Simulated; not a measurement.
# V(100) with 4 layers of random V-Cr, 2x2: scattering by chemical disorder, part 2 of 2

Wanted: resistance against the alloy's length, first V(100) with 4 layers of random V-Cr, 2x2.

unnamed code; plane-wave DFT, PBE, PAW files; ballistic transport by layer matching (Landauer), zero bias; PAW set soft_1.

So far. Step 2 (With 4 alloy layers): Over the solved energies the transmission per spin lies between 5.30 and 5.64, out of 9.98 channels of the lead on average (up to 10.5).

### Step 3. With 8 alloy layers

System of this step: V(100) with 8 layers of random V-Cr, 2x2. The cell holds 72 atoms: 48 V and 24 Cr. Its edges and angles: a = 6.052 Å, b = 6.052 Å, c = 27.234 Å, α = 90.0°, β = 90.0°, γ = 90.0°. It derives from V. Regions: lead, 40 atoms (40 V); scattering region, 32 atoms (8 V and 24 Cr). The structure is stacked along c, and the current runs across the ab planes.

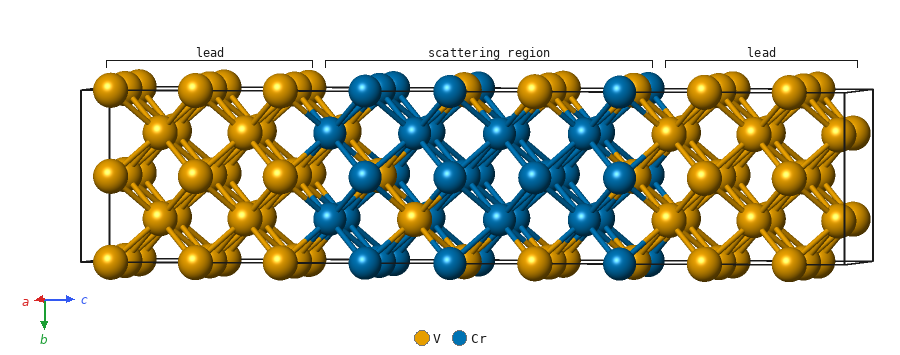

The cell of this step (vanadium orange, chromium blue). Some periodic images of atoms are drawn too.

input.yaml

```yaml
crystal:
  lattice:
    - [6.052, 0.0, 0.0]
    - [0.0, 6.052, 0.0]
    - [0.0, 0.0, 27.234]
  atoms:
    - { symbol: V, position: [0.0, 0.0, 0.0277777778] }
    - { symbol: V, position: [0.0, 0.5, 0.0277777778] }
    - { symbol: V, position: [0.5, 0.0, 0.0277777778] }
    - { symbol: V, position: [0.5, 0.5, 0.0277777778] }
    - { symbol: V, position: [0.25, 0.25, 0.0833333333] }
    - { symbol: V, position: [0.25, 0.75, 0.0833333333] }
    - { symbol: V, position: [0.75, 0.25, 0.0833333333] }
    - { symbol: V, position: [0.75, 0.75, 0.0833333333] }
    - { symbol: V, position: [0.0, 0.0, 0.1388888889] }
    - { symbol: V, position: [0.0, 0.5, 0.1388888889] }
    - { symbol: V, position: [0.5, 0.0, 0.1388888889] }
    - { symbol: V, position: [0.5, 0.5, 0.1388888889] }
    - { symbol: V, position: [0.25, 0.25, 0.1944444444] }
    - { symbol: V, position: [0.25, 0.75, 0.1944444444] }
    - { symbol: V, position: [0.75, 0.25, 0.1944444444] }
    - { symbol: V, position: [0.75, 0.75, 0.1944444444] }
    - { symbol: V, position: [0.0, 0.0, 0.25] }
    - { symbol: V, position: [0.0, 0.5, 0.25] }
    - { symbol: V, position: [0.5, 0.0, 0.25] }
    - { symbol: V, position: [0.5, 0.5, 0.25] }
    - { symbol: V, position: [0.25, 0.25, 0.3055555556] }
    - { symbol: Cr, position: [0.25, 0.75, 0.3055555556] }
    - { symbol: Cr, position: [0.75, 0.25, 0.3055555556] }
    - { symbol: Cr, position: [0.75, 0.75, 0.3055555556] }
    - { symbol: Cr, position: [0.0, 0.0, 0.3611111111] }
    - { symbol: Cr, position: [0.0, 0.5, 0.3611111111] }
    - { symbol: Cr, position: [0.5, 0.0, 0.3611111111] }
    - { symbol: V, position: [0.5, 0.5, 0.3611111111] }
    - { symbol: Cr, position: [0.25, 0.25, 0.4166666667] }
    - { symbol: Cr, position: [0.25, 0.75, 0.4166666667] }
    - { symbol: Cr, position: [0.75, 0.25, 0.4166666667] }
    - { symbol: V, position: [0.75, 0.75, 0.4166666667] }
    - { symbol: Cr, position: [0.0, 0.0, 0.4722222222] }
    - { symbol: Cr, position: [0.0, 0.5, 0.4722222222] }
    - { symbol: V, position: [0.5, 0.0, 0.4722222222] }
    - { symbol: Cr, position: [0.5, 0.5, 0.4722222222] }
    - { symbol: Cr, position: [0.25, 0.25, 0.5277777778] }
    - { symbol: Cr, position: [0.25, 0.75, 0.5277777778] }
    - { symbol: Cr, position: [0.75, 0.25, 0.5277777778] }
    - { symbol: Cr, position: [0.75, 0.75, 0.5277777778] }
    - { symbol: V, position: [0.0, 0.0, 0.5833333333] }
    - { symbol: Cr, position: [0.0, 0.5, 0.5833333333] }
    - { symbol: V, position: [0.5, 0.0, 0.5833333333] }
    - { symbol: Cr, position: [0.5, 0.5, 0.5833333333] }
    - { symbol: Cr, position: [0.25, 0.25, 0.6388888889] }
    - { symbol: Cr, position: [0.25, 0.75, 0.6388888889] }
    - { symbol: Cr, position: [0.75, 0.25, 0.6388888889] }
    - { symbol: Cr, position: [0.75, 0.75, 0.6388888889] }
    - { symbol: Cr, position: [0.0, 0.0, 0.6944444444] }
    - { symbol: Cr, position: [0.0, 0.5, 0.6944444444] }
    - { symbol: V, position: [0.5, 0.0, 0.6944444444] }
    - { symbol: V, position: [0.5, 0.5, 0.6944444444] }
    - { symbol: V, position: [0.25, 0.25, 0.75] }
    - { symbol: V, position: [0.25, 0.75, 0.75] }
    - { symbol: V, position: [0.75, 0.25, 0.75] }
    - { symbol: V, position: [0.75, 0.75, 0.75] }
    - { symbol: V, position: [0.0, 0.0, 0.8055555556] }
    - { symbol: V, position: [0.0, 0.5, 0.8055555556] }
    - { symbol: V, position: [0.5, 0.0, 0.8055555556] }
    - { symbol: V, position: [0.5, 0.5, 0.8055555556] }
    - { symbol: V, position: [0.25, 0.25, 0.8611111111] }
    - { symbol: V, position: [0.25, 0.75, 0.8611111111] }
    - { symbol: V, position: [0.75, 0.25, 0.8611111111] }
    - { symbol: V, position: [0.75, 0.75, 0.8611111111] }
    - { symbol: V, position: [0.0, 0.0, 0.9166666667] }
    - { symbol: V, position: [0.0, 0.5, 0.9166666667] }
    - { symbol: V, position: [0.5, 0.0, 0.9166666667] }
    - { symbol: V, position: [0.5, 0.5, 0.9166666667] }
    - { symbol: V, position: [0.25, 0.25, 0.9722222222] }
    - { symbol: V, position: [0.25, 0.75, 0.9722222222] }
    - { symbol: V, position: [0.75, 0.25, 0.9722222222] }
    - { symbol: V, position: [0.75, 0.75, 0.9722222222] }
kpoints:
  mp_grid: { grid: [4, 4, 1] }
hamiltonian:
  xc: pbe
  pseudopotentials: { kind: paw, paw: { folder: soft_1 } }
scf:
  occupations: { method: fermi_dirac, width: 0.1 }
output:
  transmission: { leads: [[0, 4]], kmesh: [8, 8], e_range: [-0.05, 0.05], de: 0.05 }
  write_potential: true
  write_density: true
  volumetric_format: npy
```

On the command line:

```console
dft run input.yaml --threads 4 --pin off --max-ram 15360MiB --backend cpu --events-out ev --progress --plain --runs-dir out
```

Numbers of over 12 decimals in the logs are rounded to 6 here.

The program printed:

```text
[...]
Crystal: 72 atoms, lattice volume = 997.492 Å³
Basis set: ecut = 420 eV, 19487 PW (Γ)
Bands: 576, of which v1, the nominal top of the filled ones, is band 480 counted from 1 (479 counted from 0)
Symmetry: 1 space group operations
[...]
k-points: 10 of 16 (time reversal used)
[...]
SCF iter   1: F=—  HF=-221177.888049 eV  |F-HF|=—  |Δ(HF+E_count)|=         —  Δρ=4.36e-1  dr2=6.33e4  ethr=3.10e-3  ⟨swp⟩=7.7  Hψ=23410  notcnv=0
[...]
SCF iter  14: F=-220859.387639 eV  HF=-220859.387640 eV  |F-HF|=2.94e-8  |Δ(HF+E_count)|=   7.86e-9  Δρ=1.07e-6  dr2=3.10e-8  ethr=1.04e-11  ⟨swp⟩=16.7  Hψ=27304  notcnv=0
SCF 1 converged in 14 iterations: F = -220859.387639 eV  dr2 = 3.10e-8
[...]
transmission: 117 of 1156 steps passed
transmission: 237 of 1156 steps passed
[...]
transmission: 1156 of 1156 steps passed
SCF converged after 14 iterations
Free energy (F): -220859.387639 eV
[...]
Internal energy: -220856.151335 eV  (E = F + TS)
E sigma→0 (E₀):  -220857.769487 eV
Entropy (-TS):   -3.236305 eV (-44.949 meV/atom)
Fermi energy:    15.843021 eV
[...]
--- Band table (eV; the first three rows and the last of 10) ---
  k-point 0: bands = [... 476 lower, 16.1562, 16.1894, 16.2096, 16.2114, 16.2248, 16.2250, 16.2683, 16.2701, ... 92 higher]
  k-point 1: bands = [... 476 lower, 16.0160, 16.0197, 16.0253, 16.0446, 16.0528, 16.0632, 16.0830, 16.0869, ... 92 higher]
  k-point 2: bands = [... 476 lower, 15.7105, 15.7189, 15.7504, 15.7518, 15.7522, 15.7536, 15.7802, 15.7977, ... 92 higher]
  k-point 9: bands = [... 476 lower, 15.2954, 15.2987, 15.3009, 15.3133, 15.3989, 15.3994, 15.4004, 15.4009, ... 92 higher]
--- Transmission ---
  basis      : 325 plane waves across, 34 finite elements along
  points     : 34, standing for a mesh of 8 x 8
[...]
channels       : 1.004688e1 a spin
[...]
junction   : crystal 0 to crystal 0, 0.70 to 26.42 Å
    transmission   : 4.007247e0 a spin
[...]
```

Elapsed: 30 min, on 4 threads of Arm Neoverse V1, shared host; peak memory 10 GiB.

Numbers from this step:

| Property | Result |
| --- | --- |
| free energy | -220859.3876 eV |
| energy at zero smearing | -220857.7695 eV |
| Fermi energy | 15.84 eV |
| transmission per spin nearest the Fermi level | 4.007 |
| step of the lead's potential | 1.5 meV |

Per spin. Transmission, zone mean against energy, zero at the Fermi level:

```
energy (eV)  transmission, zone mean
    -0.0500                     4.07
     0.0000                     4.01
     0.0500                     3.94
```

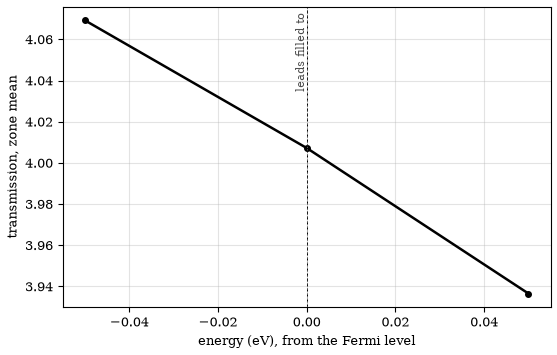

Transmission, zone mean, plotted against energy.

Over the solved energies the transmission per spin lies between 3.94 and 4.07, out of 9.91 channels of the lead on average (up to 10.4).

### Step 4. With 12 alloy layers

System of this step: V(100) with 12 layers of random V-Cr, 2x2. The cell holds 88 atoms: 52 V and 36 Cr. Cell: a = 6.052 Å, b = 6.052 Å, c = 33.286 Å, α = 90.0°, β = 90.0°, γ = 90.0°. It derives from V. Regions: lead, 40 atoms (40 V); scattering region, 48 atoms (36 Cr and 12 V). The structure is stacked along c, and the current runs across the ab planes.

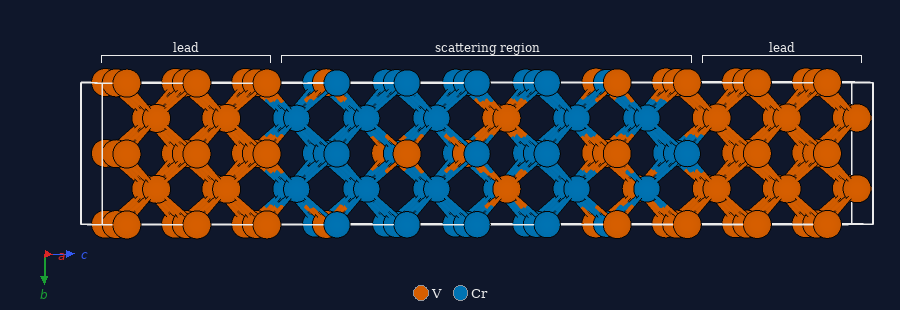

The cell of this step (vanadium orange, chromium blue). Some periodic images of atoms are drawn too.

input.yaml

```yaml
crystal:
  lattice:
    - [6.052, 0.0, 0.0]
    - [0.0, 6.052, 0.0]
    - [0.0, 0.0, 33.286]
  atoms:
    - { symbol: V, position: [0.0, 0.0, 0.0227272727] }
    - { symbol: V, position: [0.0, 0.5, 0.0227272727] }
    - { symbol: V, position: [0.5, 0.0, 0.0227272727] }
    - { symbol: V, position: [0.5, 0.5, 0.0227272727] }
    - { symbol: V, position: [0.25, 0.25, 0.0681818182] }
    - { symbol: V, position: [0.25, 0.75, 0.0681818182] }
    - { symbol: V, position: [0.75, 0.25, 0.0681818182] }
    - { symbol: V, position: [0.75, 0.75, 0.0681818182] }
    - { symbol: V, position: [0.0, 0.0, 0.1136363636] }
    - { symbol: V, position: [0.0, 0.5, 0.1136363636] }
    - { symbol: V, position: [0.5, 0.0, 0.1136363636] }
    - { symbol: V, position: [0.5, 0.5, 0.1136363636] }
    - { symbol: V, position: [0.25, 0.25, 0.1590909091] }
    - { symbol: V, position: [0.25, 0.75, 0.1590909091] }
    - { symbol: V, position: [0.75, 0.25, 0.1590909091] }
    - { symbol: V, position: [0.75, 0.75, 0.1590909091] }
    - { symbol: V, position: [0.0, 0.0, 0.2045454545] }
    - { symbol: V, position: [0.0, 0.5, 0.2045454545] }
    - { symbol: V, position: [0.5, 0.0, 0.2045454545] }
    - { symbol: V, position: [0.5, 0.5, 0.2045454545] }
    - { symbol: Cr, position: [0.25, 0.25, 0.25] }
    - { symbol: Cr, position: [0.25, 0.75, 0.25] }
    - { symbol: Cr, position: [0.75, 0.25, 0.25] }
    - { symbol: Cr, position: [0.75, 0.75, 0.25] }
    - { symbol: Cr, position: [0.0, 0.0, 0.2954545455] }
    - { symbol: Cr, position: [0.0, 0.5, 0.2954545455] }
    - { symbol: V, position: [0.5, 0.0, 0.2954545455] }
    - { symbol: Cr, position: [0.5, 0.5, 0.2954545455] }
    - { symbol: Cr, position: [0.25, 0.25, 0.3409090909] }
    - { symbol: Cr, position: [0.25, 0.75, 0.3409090909] }
    - { symbol: Cr, position: [0.75, 0.25, 0.3409090909] }
    - { symbol: Cr, position: [0.75, 0.75, 0.3409090909] }
    - { symbol: Cr, position: [0.0, 0.0, 0.3863636364] }
    - { symbol: V, position: [0.0, 0.5, 0.3863636364] }
    - { symbol: Cr, position: [0.5, 0.0, 0.3863636364] }
    - { symbol: Cr, position: [0.5, 0.5, 0.3863636364] }
    - { symbol: Cr, position: [0.25, 0.25, 0.4318181818] }
    - { symbol: Cr, position: [0.25, 0.75, 0.4318181818] }
    - { symbol: Cr, position: [0.75, 0.25, 0.4318181818] }
    - { symbol: Cr, position: [0.75, 0.75, 0.4318181818] }
    - { symbol: Cr, position: [0.0, 0.0, 0.4772727273] }
    - { symbol: Cr, position: [0.0, 0.5, 0.4772727273] }
    - { symbol: Cr, position: [0.5, 0.0, 0.4772727273] }
    - { symbol: V, position: [0.5, 0.5, 0.4772727273] }
    - { symbol: V, position: [0.25, 0.25, 0.5227272727] }
    - { symbol: Cr, position: [0.25, 0.75, 0.5227272727] }
    - { symbol: V, position: [0.75, 0.25, 0.5227272727] }
    - { symbol: V, position: [0.75, 0.75, 0.5227272727] }
    - { symbol: Cr, position: [0.0, 0.0, 0.5681818182] }
    - { symbol: Cr, position: [0.0, 0.5, 0.5681818182] }
    - { symbol: Cr, position: [0.5, 0.0, 0.5681818182] }
    - { symbol: Cr, position: [0.5, 0.5, 0.5681818182] }
    - { symbol: Cr, position: [0.25, 0.25, 0.6136363636] }
    - { symbol: Cr, position: [0.25, 0.75, 0.6136363636] }
    - { symbol: Cr, position: [0.75, 0.25, 0.6136363636] }
    - { symbol: Cr, position: [0.75, 0.75, 0.6136363636] }
    - { symbol: V, position: [0.0, 0.0, 0.6590909091] }
    - { symbol: V, position: [0.0, 0.5, 0.6590909091] }
    - { symbol: Cr, position: [0.5, 0.0, 0.6590909091] }
    - { symbol: V, position: [0.5, 0.5, 0.6590909091] }
    - { symbol: Cr, position: [0.25, 0.25, 0.7045454545] }
    - { symbol: V, position: [0.25, 0.75, 0.7045454545] }
    - { symbol: Cr, position: [0.75, 0.25, 0.7045454545] }
    - { symbol: Cr, position: [0.75, 0.75, 0.7045454545] }
    - { symbol: V, position: [0.0, 0.0, 0.75] }
    - { symbol: Cr, position: [0.0, 0.5, 0.75] }
    - { symbol: V, position: [0.5, 0.0, 0.75] }
    - { symbol: Cr, position: [0.5, 0.5, 0.75] }
    - { symbol: V, position: [0.25, 0.25, 0.7954545455] }
    - { symbol: V, position: [0.25, 0.75, 0.7954545455] }
    - { symbol: V, position: [0.75, 0.25, 0.7954545455] }
    - { symbol: V, position: [0.75, 0.75, 0.7954545455] }
    - { symbol: V, position: [0.0, 0.0, 0.8409090909] }
    - { symbol: V, position: [0.0, 0.5, 0.8409090909] }
    - { symbol: V, position: [0.5, 0.0, 0.8409090909] }
    - { symbol: V, position: [0.5, 0.5, 0.8409090909] }
    - { symbol: V, position: [0.25, 0.25, 0.8863636364] }
    - { symbol: V, position: [0.25, 0.75, 0.8863636364] }
    - { symbol: V, position: [0.75, 0.25, 0.8863636364] }
    - { symbol: V, position: [0.75, 0.75, 0.8863636364] }
    - { symbol: V, position: [0.0, 0.0, 0.9318181818] }
    - { symbol: V, position: [0.0, 0.5, 0.9318181818] }
    - { symbol: V, position: [0.5, 0.0, 0.9318181818] }
    - { symbol: V, position: [0.5, 0.5, 0.9318181818] }
    - { symbol: V, position: [0.25, 0.25, 0.9772727273] }
    - { symbol: V, position: [0.25, 0.75, 0.9772727273] }
    - { symbol: V, position: [0.75, 0.25, 0.9772727273] }
    - { symbol: V, position: [0.75, 0.75, 0.9772727273] }
kpoints:
  mp_grid: { grid: [4, 4, 1] }
hamiltonian:
  xc: pbe
  pseudopotentials: { kind: paw, paw: { folder: soft_1 } }
scf:
  occupations: { method: fermi_dirac, width: 0.1 }
output:
  transmission: { leads: [[0, 4]], kmesh: [8, 8], e_range: [-0.05, 0.05], de: 0.05 }
  write_potential: true
  write_density: true
  volumetric_format: npy
```

The program printed:

```text
[...]
Crystal: 88 atoms, lattice volume = 1219.156 Å³
Basis set: ecut = 420 eV, 23843 PW (Γ)
Bands: 708, of which v1, the nominal top of the filled ones, is band 590 counted from 1 (589 counted from 0)
Symmetry: 1 space group operations
[...]
k-points: 10 of 16 (time reversal used)
[...]
SCF iter   1: F=—  HF=-273294.652018 eV  |F-HF|=—  |Δ(HF+E_count)|=         —  Δρ=3.81e-1  dr2=3.48e4  ethr=3.10e-3  ⟨swp⟩=8.6  Hψ=29609  notcnv=0
[...]
SCF iter  15: F=-273040.173243 eV  HF=-273040.173243 eV  |F-HF|=1.36e-8  |Δ(HF+E_count)|=   1.16e-9  Δρ=3.55e-7  dr2=1.38e-8  ethr=8.47e-12  ⟨swp⟩=15.5  Hψ=29584  notcnv=0
SCF 1 converged in 15 iterations: F = -273040.173243 eV  dr2 = 1.38e-8
[...]
transmission: 150 of 1428 steps passed
transmission: 294 of 1428 steps passed
[...]
transmission: 1428 of 1428 steps passed
SCF converged after 15 iterations
Free energy (F): -273040.173243 eV
[...]
Internal energy: -273036.619419 eV  (E = F + TS)
E sigma→0 (E₀):  -273038.396331 eV
Entropy (-TS):   -3.553825 eV (-40.384 meV/atom)
Fermi energy:    15.812113 eV
[...]
--- Band table (eV; the first three rows and the last of 10) ---
  k-point 0: bands = [... 586 lower, 16.0718, 16.0777, 16.0807, 16.0866, 16.0933, 16.1600, 16.1622, 16.1638, ... 114 higher]
  k-point 1: bands = [... 586 lower, 15.9517, 15.9543, 15.9703, 15.9761, 15.9849, 16.0017, 16.0096, 16.0637, ... 114 higher]
  k-point 2: bands = [... 586 lower, 15.6446, 15.6655, 15.6673, 15.6952, 15.7215, 15.7233, 15.7249, 15.7273, ... 114 higher]
  k-point 9: bands = [... 586 lower, 15.2531, 15.2566, 15.2616, 15.2621, 15.2643, 15.2682, 15.3647, 15.3648, ... 114 higher]
--- Transmission ---
  basis      : 325 plane waves across, 42 finite elements along
  points     : 34, standing for a mesh of 8 x 8
[...]
channels       : 1.004688e1 a spin
[...]
junction   : crystal 0 to crystal 0, 0.70 to 32.47 Å
    transmission   : 3.420893e0 a spin
[...]
```

It took 42 min on 4 threads; peak memory 7.5 GiB.

Numbers from this step:

* free energy: -273040.1732 eV
* energy at zero smearing: -273038.3963 eV
* Fermi energy: 15.81 eV
* transmission per spin nearest the Fermi level: 3.421
* step of the lead's potential: 1.7 meV

Per spin. Transmission, zone mean against energy, zero at the Fermi level:

```
energy (eV)  transmission, zone mean
    -0.0500                     3.58
     0.0000                     3.42
     0.0500                     3.28
```

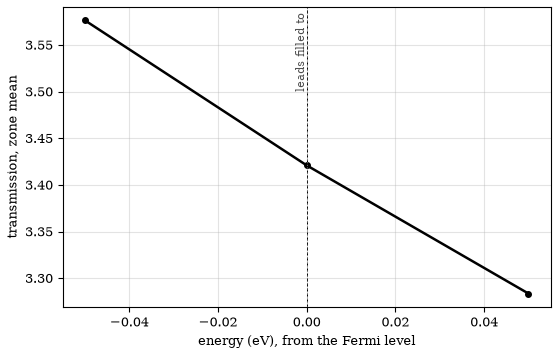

Transmission, zone mean, plotted against energy.

Over the solved energies the transmission per spin lies between 3.28 and 3.58, out of 9.90 channels of the lead on average (up to 10.4).

### Step 5. The fit

This step: plane-wave DFT, PBE, PAW files; ballistic transport by layer matching (Landauer), zero bias; residual resistivity from the slope of the area resistance, atoms on the host's lattice; PAW set soft_1.

This step gave:

| Quantity | Value |
| --- | --- |
| resistivity | 42.05 µΩ cm |
| intercept | 0.1572 fΩ m² |
| scatter about the fit | 0.02643 fΩ m² |

Resistance, by row:

```
run  length (Å)      T  channels N  RA (fΩ m²)
 n4       6.052  5.456       9.984       0.393
 n8        12.1  4.004       9.911      0.7036
n12       18.16  3.427       9.901       0.902
```

Area resistance against length of the alloy:

```
length of the alloy (Å)  area resistance (fΩ m²)
                   6.05                    0.393
                  12.10                    0.704
                  18.16                    0.902
```

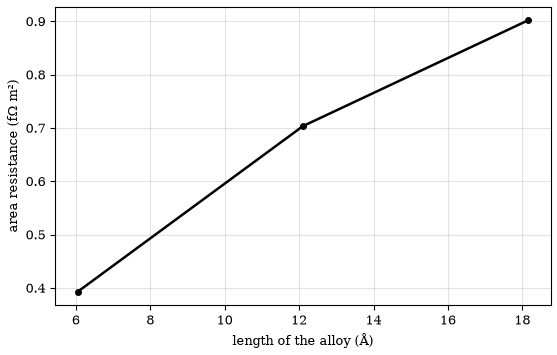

Area resistance, plotted against length of the alloy.

The area resistance goes from 0.39 to 0.90 fΩ m² between 6.1 and 18.2 Å, a slope of 42 µΩ cm.

By hand from the end points: (0.9020 − 0.3930) fΩ m² / (18.16 − 6.05) Å = 42 µΩ cm, since 1 fΩ m² per Å is 1000 µΩ cm.

### Step 6. Results

| Item | Value |
| --- | --- |
| resistivity from the slope | 42.1 µΩ cm |
| area resistance over 6.05 Å | 0.393 fΩ m² |
| area resistance over 12.1 Å | 0.704 fΩ m² |
| area resistance over 18.2 Å | 0.902 fΩ m² |

In words: The slope gives 42 µΩ cm. The points scatter by 0.026 fΩ m² about the line, with one random draw a length in a 2x2 cell, so the slope is a rough value. Read with a model of isotropic scattering on a spherical Fermi surface and the lead's 2.1×10¹⁵ S/m², this slope means a mean free path near 8.5 Å (a rough figure, since the alloy's own channel count differs); over these lengths the model's slope is within 3 % of its bulk resistivity. The atoms sit on the host's lattice, so scattering by size misfit is left out. The runs have no spin polarisation, although Cr can order magnetically, which would change the channels.

[Logs are printed without paths, hosts, clocks, repeated set-up lines and the standing remarks that a program may print on its own settings, such as how far it seeks lower states.]

[Hosts, paths, dates, database ids (printed as entryN), source tags and the programs' standing remarks are cut or masked in the printed files.]
